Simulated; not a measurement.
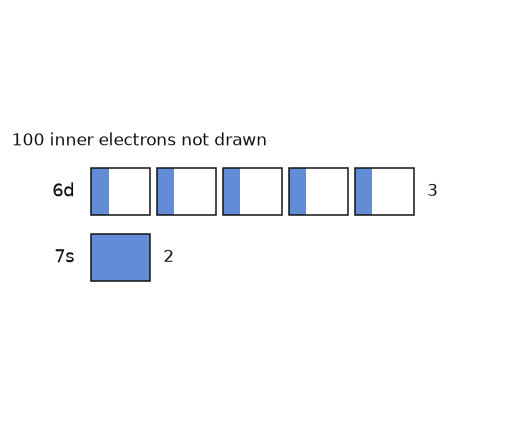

Figure 1. The outer shells as the input fills them: a box for each of the 2l + 1 orbitals, shaded by the share of the shell that is filled, with the electron count at the right.

Atomic calculation for Sg⁺

The seaborgium ion Sg⁺ in the configuration [Rn] 5f14 6d3 7s2 (high spin). Computed at this level: scalar-relativistic Kohn-Sham, PBE, spin-polarised, spherical densities, finite nucleus (the in-house radial solver).

**The input**
```
Z 106
configuration [Rn] 5f14 6d3 7s2
relativity scalar-relativistic
functional pbe,pbe
spin polarised
nucleus finite rms 5.9666 fm
c 137.035999084
mixing 0.01
max_iterations 66
```

Energies in input and log are in hartree, lengths in bohr (the nuclear radius in fm).

Launched within a batch (the task file carries these settings):
```bash
python <driver script> task.json out
```

**The program's output**
```
1s      1   1.0000       -6089.71773303
2s      1   1.0000       -1207.35533812
2p      1   3.0000        -941.20452654
3s      1   1.0000        -318.51796512
3p      1   3.0000        -246.84729121
3d      1   5.0000        -198.03762948
4s      1   1.0000         -88.10200029
4p      1   3.0000         -64.84579248
4d      1   5.0000         -46.24402137
4f      1   7.0000         -28.18327998
5s      1   1.0000         -21.60485699
5p      1   3.0000         -14.00752809
5d      1   5.0000          -7.43823085
5f      1   7.0000          -1.43149408
6s      1   1.0000          -3.67238706
6p      1   3.0000          -1.83351855
6d      1   3.0000          -0.46160066
7s      1   1.0000          -0.54370976
1s      2   1.0000       -6089.71784830
2s      2   1.0000       -1207.35296562
2p      2   3.0000        -941.20239259
3s      2   1.0000        -318.51735415
3p      2   3.0000        -246.84666239
3d      2   5.0000        -198.03617059
4s      2   1.0000         -88.10021710
4p      2   3.0000         -64.84419152
4d      2   5.0000         -46.24207828
4f      2   7.0000         -28.18147808
5s      2   1.0000         -21.60040039
5p      2   3.0000         -14.00384389
5d      2   5.0000          -7.43471173
5f      2   7.0000          -1.41960355
6s      2   1.0000          -3.64858271
6p      2   3.0000          -1.78543591
6d      2   0.0000          -0.39617443
7s      2   1.0000          -0.48775154
Etot -40454.16481615583
Ekin 51249.17190001618
Encl -105729.14176127719
Eh 14639.739405134787
Exc -613.9343600296145
err 8.526971739821512e-09
it 29
```

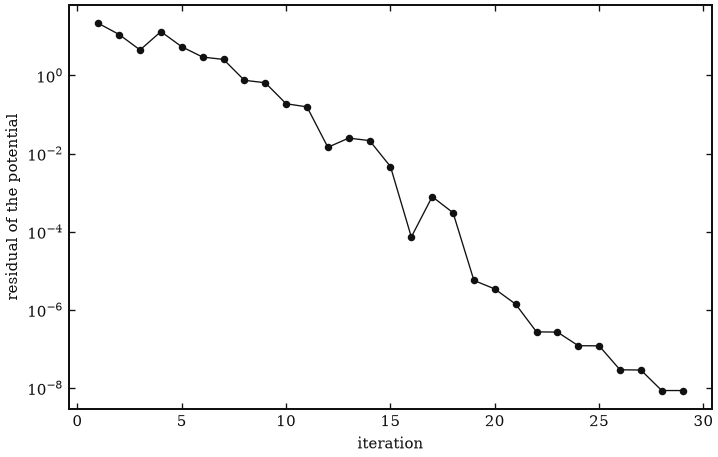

Figure 2. Convergence: residual of the potential against the iteration. The residual falls unevenly and jumps up by a factor of two or more twice on the way down. It goes from 22 to 8.5×10⁻⁹ in 29 steps.

**Outcome**

| quantity | value |
| --- | --- |
| outcome | converged |
| total energy | −40454.1648 hartree |
| kinetic energy | 51249.1719 hartree |
| electron–nucleus energy | −105729.1418 hartree |
| Hartree energy | 14639.7394 hartree |
| exchange–correlation energy | −613.934360 hartree |
| radius at density 0.001 e/bohr³ | 4.44 bohr |
| SCF iterations | 29 |
| hardware | 1 thread of Arm Neoverse V2, 23 GiB of memory available, shared host |
| wall time | 0.66 s |

**What is odd here**

A numerical setting was moved from its usual value: mixing factor beta = 0.01. The program ran to the end, and its total energy equals that of the same run with the usual input (−40454.16482 hartree) within 10⁻⁵ hartree, so the oddity leaves no trace in it.
